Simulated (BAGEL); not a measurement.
# One shape, several levels: C3H5Al (SMILES [AlH2][CH]1C=C1)

Wanted: a comparison of 4 runs (B3LYP/6-31G*, B3LYP/def2-SVP, PBE0/def2-SVP, RI-MP2/def2-SVP) of C3H5Al. 

The calculation is run with BAGEL 1.2.2.

1 further run of the same task is left out (it didn't finish).

## 1. The structure to begin with

C3H5Al: 9 atoms, total charge 0, spin state singlet. As SMILES, `[AlH2][CH]1C=C1`. The shape comes from GFN2-xTB, which is rough for such elements, and wasn't checked as a minimum.

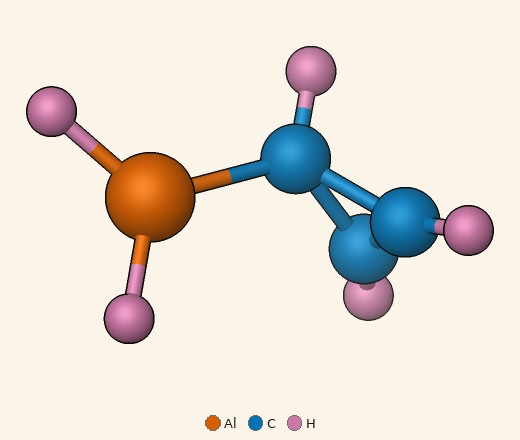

Viewed from a chosen angle; aluminium orange, carbon blue, hydrogen pink.

## 2. The energy at B3LYP/6-31G(d) (density fitting with qzvpp-jkfit, spherical functions) (run 1)

job.json

```json
{ "bagel" : [

{
  "title" : "molecule",
  "basis" : "6-31gs.json",
  "df_basis" : "qzvpp-jkfit",
  "angstrom" : "true",
  "geometry" : [
    { "atom" : "Al", "xyz" : [      -0.580110,       1.382070,      -0.781980 ] },
    { "atom" : "C", "xyz" : [       0.601920,      -0.073120,      -0.147680 ] },
    { "atom" : "C", "xyz" : [       0.041670,      -1.464120,       0.189410 ] },
    { "atom" : "C", "xyz" : [       0.341310,      -0.741130,       1.214260 ] },
    { "atom" : "H", "xyz" : [      -0.119120,       2.521360,      -1.729280 ] },
    { "atom" : "H", "xyz" : [      -2.063810,       1.447280,      -0.327370 ] },
    { "atom" : "H", "xyz" : [       1.665920,      -0.089190,      -0.447840 ] },
    { "atom" : "H", "xyz" : [      -0.307220,      -2.373390,      -0.235030 ] },
    { "atom" : "H", "xyz" : [       0.419440,      -0.609760,       2.265520 ] }
  ]
},

{
  "title" : "ks",
  "xc_func" : "b3lyp"
},

{
  "title" : "print",
  "file" : "orbitals.molden",
  "orbitals" : "true"
}

]}
```

The basis set 6-31G* is read from a file made from the Basis Set Exchange's data (not shown).

Command:

```bash
$ BAGEL_NUM_THREADS=1 BAGEL job.json > job.out
```

Output:

```text
* using 1 threads per process

  ===============================================================
  ===============================================================

  *** Geometry ***

  { "atom" : "Al", "xyz" : [     -1.096249,      2.611734,     -1.477728 ] },
  { "atom" : "C", "xyz" : [      1.137464,     -0.138177,     -0.279075 ] },
  { "atom" : "C", "xyz" : [      0.078745,     -2.766786,      0.357933 ] },
[... 5 lines of this table left out ...]
  { "atom" : "H", "xyz" : [      0.792627,     -1.152279,      4.281212 ] },

  Number of auxiliary basis functions:      443

  Since a DF basis is specified, we compute 2- and 3-index integrals:
    o Being stored without compression. Storage requirement is 0.017 GB

  Number of basis functions:       70
  Number of electrons      :       36

    * METHOD: MOLECULE                             0.56

  *** Kohn-Sham DFT ***

    * Removing 16456 points whose weight is below 1.00e-10
    * Grid points: 117698

  === Nuclear Repulsion ===
   126.1482341701

       - DIIS with orbital gradients will be used.

  === KS iteration (b3lyp / 6-31gs.json) ===
      0       -331.66738757          0.16469884           0.72
      1       -326.21751446          0.09633602           0.74
      2       -271.59403241          0.21354180           0.78
[... 19 lines of this table left out ...]
     22       -359.62753553          0.00000000           0.78
    * SCF iteration converged.

    * Permanent dipole moment:
           (   -0.170706,     0.472267,    -0.271881) a.u.

    * METHOD: KS                                  18.75

    * METHOD: PRINT                                0.01

  ===============================================================
```

It took 20 s on 1 thread of Intel Xeon at 2.50GHz (Skylake/Cascade Lake), shared host; peak memory 0.39 GiB.

## 3. The energy at B3LYP/def2-SVP (density fitting with qzvpp-jkfit) (run 2)

input.json

```json
{ "bagel" : [

{
  "title" : "molecule",
  "basis" : "svp",
  "df_basis" : "qzvpp-jkfit",
  "angstrom" : true,
  "geometry" : [
    { "atom" : "Al", "xyz" : [   -0.580110,    1.382070,   -0.781980 ] },
    { "atom" : "C", "xyz" : [    0.601920,   -0.073120,   -0.147680 ] },
    { "atom" : "C", "xyz" : [    0.041670,   -1.464120,    0.189410 ] },
    { "atom" : "C", "xyz" : [    0.341310,   -0.741130,    1.214260 ] },
    { "atom" : "H", "xyz" : [   -0.119120,    2.521360,   -1.729280 ] },
    { "atom" : "H", "xyz" : [   -2.063810,    1.447280,   -0.327370 ] },
    { "atom" : "H", "xyz" : [    1.665920,   -0.089190,   -0.447840 ] },
    { "atom" : "H", "xyz" : [   -0.307220,   -2.373390,   -0.235030 ] },
    { "atom" : "H", "xyz" : [    0.419440,   -0.609760,    2.265520 ] }
  ]
},
{ "title" : "ks", "xc_func" : "b3lyp", "charge" : 0 },
{ "title" : "print", "file" : "orbitals.molden", "orbitals" : true }

]}
```

Command:

```bash
$ BAGEL_NUM_THREADS=1 BAGEL input.json > input.out
```

Output:

```text
* using 1 threads per process

  ===============================================================
  ===============================================================

  *** Geometry ***

  { "atom" : "Al", "xyz" : [     -1.096249,      2.611734,     -1.477728 ] },
  { "atom" : "C", "xyz" : [      1.137464,     -0.138177,     -0.279075 ] },
  { "atom" : "C", "xyz" : [      0.078745,     -2.766786,      0.357933 ] },
[... 5 lines of this table left out ...]
  { "atom" : "H", "xyz" : [      0.792627,     -1.152279,      4.281212 ] },

  Number of auxiliary basis functions:      443

  Since a DF basis is specified, we compute 2- and 3-index integrals:
    o Being stored without compression. Storage requirement is 0.026 GB

  Number of basis functions:       85
  Number of electrons      :       36

    * METHOD: MOLECULE                             0.58

  *** Kohn-Sham DFT ***

    * Removing 16456 points whose weight is below 1.00e-10
    * Grid points: 117698

  === Nuclear Repulsion ===
   126.1482341701

       - DIIS with orbital gradients will be used.

  === KS iteration (b3lyp / svp) ===
      0       -331.13593296          0.13785909           1.17
      1       -324.84835082          0.10804522           1.16
      2       -272.50755539          0.18325316           1.04
[... 21 lines of this table left out ...]
     24       -359.48879642          0.00000000           0.96
    * SCF iteration converged.

    * Permanent dipole moment:
           (   -0.159938,     0.455526,    -0.262694) a.u.

    * METHOD: KS                                  27.45

    * METHOD: PRINT                                0.03

  ===============================================================
```

Wall time 29 s (1 thread of Intel Xeon at 2.50GHz (Skylake/Cascade Lake), shared host); peak memory 0.45 GiB.

## 4. The energy at PBE0/def2-SVP (density fitting with qzvpp-jkfit) (run 3)

dft.json

```json
{ "bagel": [

{
  "title": "molecule",
  "basis": "svp",
  "df_basis": "qzvpp-jkfit",
  "angstrom": "true",
  "geometry": [
    { "atom": "Al", "xyz": [   -0.580110,    1.382070,   -0.781980 ] },
    { "atom": "C", "xyz": [    0.601920,   -0.073120,   -0.147680 ] },
    { "atom": "C", "xyz": [    0.041670,   -1.464120,    0.189410 ] },
    { "atom": "C", "xyz": [    0.341310,   -0.741130,    1.214260 ] },
    { "atom": "H", "xyz": [   -0.119120,    2.521360,   -1.729280 ] },
    { "atom": "H", "xyz": [   -2.063810,    1.447280,   -0.327370 ] },
    { "atom": "H", "xyz": [    1.665920,   -0.089190,   -0.447840 ] },
    { "atom": "H", "xyz": [   -0.307220,   -2.373390,   -0.235030 ] },
    { "atom": "H", "xyz": [    0.419440,   -0.609760,    2.265520 ] }
  ]
},
{
  "title": "ks",
  "xc_func": "pbe0"
},
{
  "title": "print",
  "file": "orbitals.molden",
  "orbitals": "true"
}

]}
```

Command:

```bash
$ BAGEL_NUM_THREADS=1 BAGEL dft.json > dft.out
```

Output:

```text
* using 1 threads per process

  ===============================================================
  ===============================================================

  *** Geometry ***

  { "atom" : "Al", "xyz" : [     -1.096249,      2.611734,     -1.477728 ] },
  { "atom" : "C", "xyz" : [      1.137464,     -0.138177,     -0.279075 ] },
  { "atom" : "C", "xyz" : [      0.078745,     -2.766786,      0.357933 ] },
[... 5 lines of this table left out ...]
  { "atom" : "H", "xyz" : [      0.792627,     -1.152279,      4.281212 ] },

  Number of auxiliary basis functions:      443

  Since a DF basis is specified, we compute 2- and 3-index integrals:
    o Being stored without compression. Storage requirement is 0.026 GB

  Number of basis functions:       85
  Number of electrons      :       36

    * METHOD: MOLECULE                             0.64

  *** Kohn-Sham DFT ***

    * Removing 16456 points whose weight is below 1.00e-10
    * Grid points: 117698

  === Nuclear Repulsion ===
   126.1482341701

       - DIIS with orbital gradients will be used.

  === KS iteration (pbe0 / svp) ===
      0       -330.84426935          0.13743448           1.02
      1       -324.91995718          0.10760217           1.11
      2       -273.18782653          0.18125554           0.94
[... 22 lines of this table left out ...]
     25       -359.20389322          0.00000001           0.81
    * SCF iteration converged.

    * Permanent dipole moment:
           (   -0.155987,     0.453392,    -0.262779) a.u.

    * METHOD: KS                                  25.47

    * METHOD: PRINT                                0.02

  ===============================================================
```

Run time: 27 s. Hardware: 1 thread of Intel Xeon at 2.50GHz (Skylake/Cascade Lake), shared host; peak memory 0.45 GiB.

## 5. The energy at RI-MP2/def2-SVP (density fitting with qzvpp-jkfit) (run 4)

input.json

```json
{ "bagel" : [

{
  "title" : "molecule",
  "basis" : "svp",
  "df_basis" : "qzvpp-jkfit",
  "angstrom" : true,
  "geometry" : [
    { "atom" : "Al", "xyz" : [      -0.580110,       1.382070,      -0.781980 ] },
    { "atom" : "C", "xyz" : [       0.601920,      -0.073120,      -0.147680 ] },
    { "atom" : "C", "xyz" : [       0.041670,      -1.464120,       0.189410 ] },
    { "atom" : "C", "xyz" : [       0.341310,      -0.741130,       1.214260 ] },
    { "atom" : "H", "xyz" : [      -0.119120,       2.521360,      -1.729280 ] },
    { "atom" : "H", "xyz" : [      -2.063810,       1.447280,      -0.327370 ] },
    { "atom" : "H", "xyz" : [       1.665920,      -0.089190,      -0.447840 ] },
    { "atom" : "H", "xyz" : [      -0.307220,      -2.373390,      -0.235030 ] },
    { "atom" : "H", "xyz" : [       0.419440,      -0.609760,       2.265520 ] }
  ]
},

{ "title" : "hf" },

{ "title" : "mp2", "ncore" : 8 }

]}
```

Command:

```bash
$ BAGEL_NUM_THREADS=1 BAGEL input.json > input.out
```

Output:

```text
* using 1 threads per process

  ===============================================================
  ===============================================================

  *** Geometry ***

  { "atom" : "Al", "xyz" : [     -1.096249,      2.611734,     -1.477728 ] },
  { "atom" : "C", "xyz" : [      1.137464,     -0.138177,     -0.279075 ] },
  { "atom" : "C", "xyz" : [      0.078745,     -2.766786,      0.357933 ] },
[... 5 lines of this table left out ...]
  { "atom" : "H", "xyz" : [      0.792627,     -1.152279,      4.281212 ] },

[... 23 lines left out ...]
    * SCF iteration converged.
[... 1 line left out ...]
    * Permanent dipole moment:
[... 2 lines left out ...]
    * METHOD: HF                                   2.22

  *** RHF ***

  === Nuclear Repulsion ===
   126.1482341701

      * DIIS with orbital gradients will be used.

  === RHF iteration (svp) ===
      0       -358.14223229          0.00000000           0.12
    * SCF iteration converged.

    * Permanent dipole moment:
           (   -0.138379,     0.414441,    -0.238937) a.u.

  === DF-MP2 calculation ===

    * freezing 8 orbitals
    * 3-index integral transformation done
    * assembly done

      MP2 correlation energy:   -0.4631254463      0.07

      MP2 total energy:       -358.6053577383

    * METHOD: MP2                                  0.34

  ===============================================================
```

It took 3.9 s on 1 thread of Intel Xeon at 2.50GHz (Skylake/Cascade Lake), shared host.

## 6. The series

```csv
run,level,frozen core orbitals,energy (Eh),dipole moment (D),HOMO energy (eV),LUMO energy (eV),wall time
1,"B3LYP/6-31G* (density fitting with qzvpp-jkfit, spherical functions)",–,-359.627536,1.45,-6.02,-1.41,20 s
2,B3LYP/def2-SVP (density fitting with qzvpp-jkfit),–,-359.488796,1.40,-6.21,-1.47,29 s
3,PBE0/def2-SVP (density fitting with qzvpp-jkfit),–,-359.203893,1.39,-6.45,-1.27,27 s
4,RI-MP2/def2-SVP (density fitting with qzvpp-jkfit),8,-358.605358,–,–,–,3.9 s
```

## 7. Results

| quantity | value |
| --- | --- |
| run 4: total energy | -358.60536 Eh |
| run 4: correlation energy (8 core orbitals frozen) | -463.1 mEh |

**Reading.** Over runs 1, 2, 3 the dipole moment (its size) runs from 1.39 D (PBE0/def2-SVP) to 1.45 D (B3LYP/6-31G*). The two ends differ in method and basis. Over runs 1, 2, 3 the HOMO–LUMO gap runs from 4.61 eV (B3LYP/6-31G*) to 5.17 eV (PBE0/def2-SVP). Totals of different functionals can't be ranked against each other. All runs together took 80 s, the longest 29 s.
